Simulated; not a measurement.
**CH6Ge2S (SMILES [CH2]1[GeH2][S][GeH2]1): density, localisation and related maps**

```xyz
10

C    -0.7379   -2.0302    1.0368
Ge    0.5442   -0.7040    1.7687
Ge    0.2647   -2.2945   -0.6552
S     1.8809   -0.8083   -0.0669
H    -1.7456   -1.6184    0.8829
H    -0.8112   -2.9435    1.6446
H     1.2798   -1.1617    3.0465
H    -0.0431    0.7085    1.9770
H     0.8306   -3.7178   -0.8489
H    -0.4931   -1.8522   -1.9255
```

Geometry: B3LYP-D3(BJ)/def2-SVP.

Level of theory: isolated molecule in a Gaussian basis; Kohn-Sham density functional theory, functional PBE0.

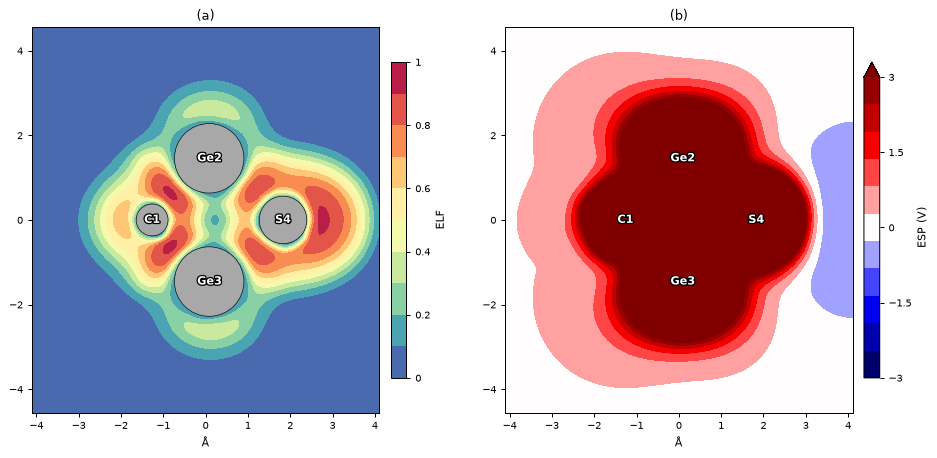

Figure 1. (a) ELF; (b) molecular electrostatic potential on the plane of atoms C1, Ge2 and S4. Grey discs cover the atomic cores in the ELF map.

### What do the fields say about this system?

- The section cuts through C, Ge and S sites.
- C–Ge (1.98 Å): the ELF peaks at about 0.90 in the valence shell of C, 0.7 Å from its nucleus, and is about 0.70 at the midpoint.
- Ge–S (2.27 Å): the ELF peaks at about 0.85 in the valence shell of S, 0.9 Å from its nucleus, and is about 0.80 at the midpoint.
- The ELF also peaks beside S4, away from the bonds: lone-pair regions.
- In this plane, outside the dense part of the molecule, the potential is most negative (−0.7 V) near S4.

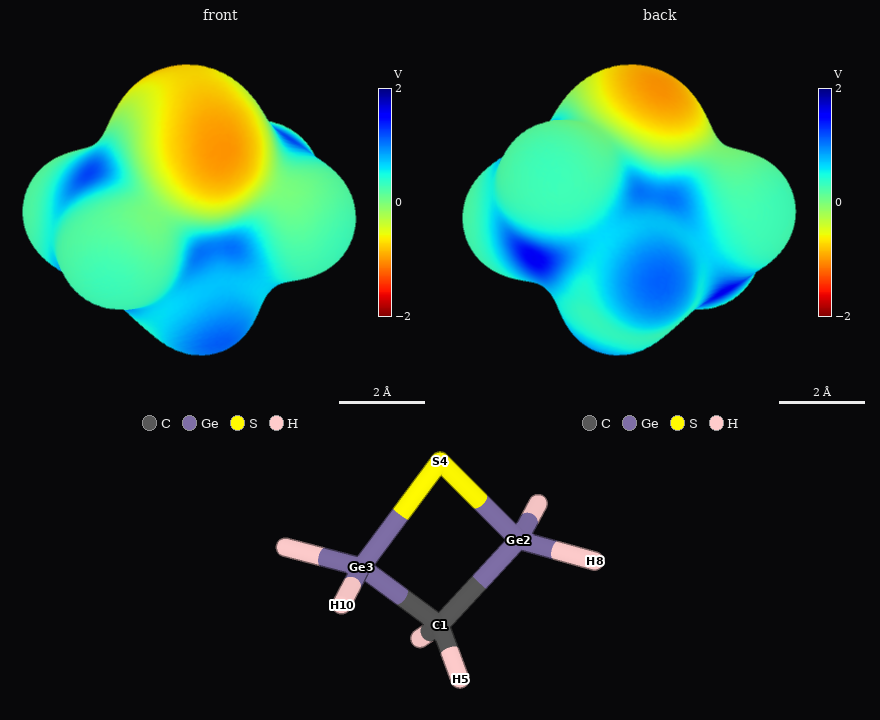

Figure 2. The molecular electrostatic potential painted on the density surface at 0.002 e/bohr³, seen from the front and from behind; the colour scale runs from red (negative) to blue (positive). The bare structure is drawn below in the same view.

### Which sites attract a positive test charge, and which a negative one?

A positive charge is drawn to the negative regions and a negative charge to the positive ones. The most negative region (about −1.0 V) lies over S4, the most positive (about +1.5 V) over Ge2 and Ge3.

### What dipole moment does the calculation give?

Its dipole moment is 2.45 D.

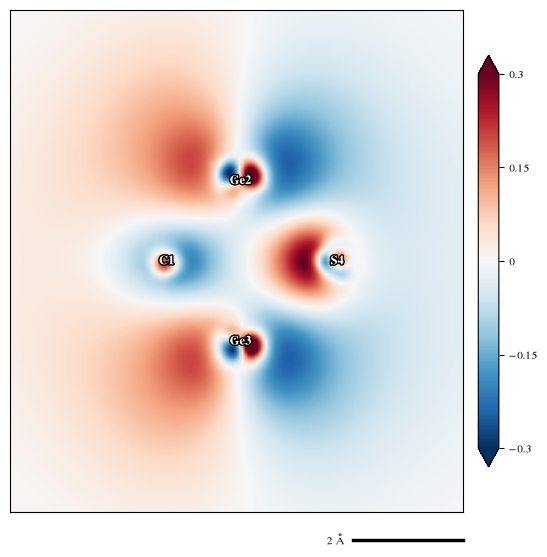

Figure 3. One frontier orbital on the plane of atoms C1, Ge2 and S4 (values in Å⁻³ᐟ²; the overall sign is arbitrary).

### Which orbital is it: HOMO or LUMO?

The LUMO, at −0.77 eV. It lies mainly on Ge2 (about 30 %), Ge3 (about 30 %), S4 (about 15 %) and C1 (about 5 %).

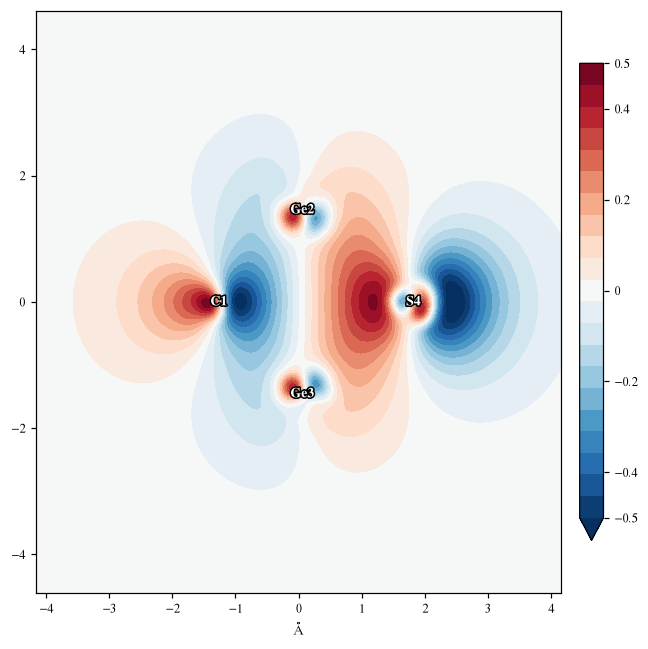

Figure 4. The HOMO−1 on the plane of atoms C1, Ge2 and S4 (values in Å⁻³ᐟ²; the overall sign is arbitrary).

### What is the character of this orbital?

Its weight (Hirshfeld) is mainly on S4 (about 55 %), C1 (about 15 %), Ge2 (about 10 %) and Ge3 (about 10 %). Its energy is −8.08 eV.

The run behind this (10 atoms in its input) took 52 s of wall time on 2 threads of AMD EPYC (Zen 3). Command: `dft run input.yaml --threads 2 --pin off --max-ram 4350MiB --events-out events.jsonl --progress --plain --runs-dir runs`. The host was shared, so the time is rough. The program was a development build.
